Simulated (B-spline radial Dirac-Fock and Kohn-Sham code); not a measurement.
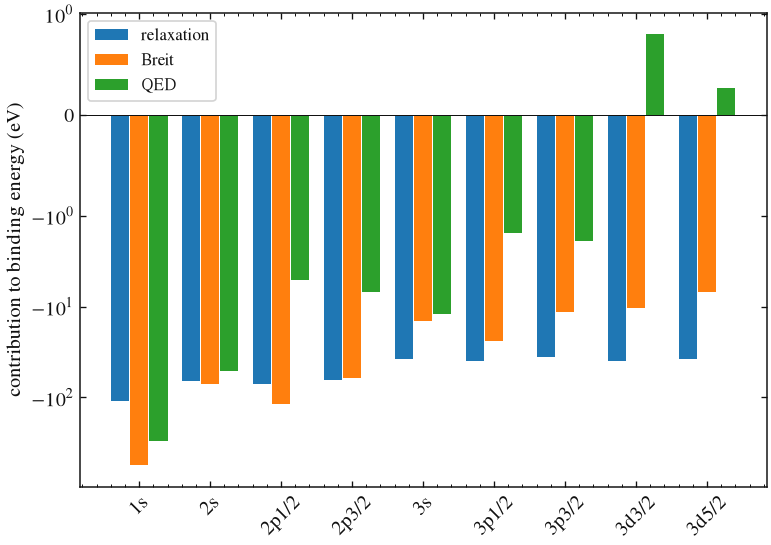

Bars give the relaxation, Breit and QED contributions (eV) to the binding energies of the deepest subshells, counted from the Koopmans value, on an axis that is logarithmic beyond ±1 eV. It refers to Cm³⁺ in the configuration [Rn] 5f7. Computed with a B-spline radial code: Dirac–Fock ΔSCF (average of configuration, Fermi nucleus, Breit and QED terms, no correlation). Open shells are averaged over j.

For 1s (bound by 128.26 keV) relaxation contributes −109 eV, the Breit interaction −557 eV and QED −298 eV, so Breit is the largest correction there. For 3d5/2 the three are −38.2 eV, −6.9 eV and 0.26 eV. Relaxation is largest in size for 1s.
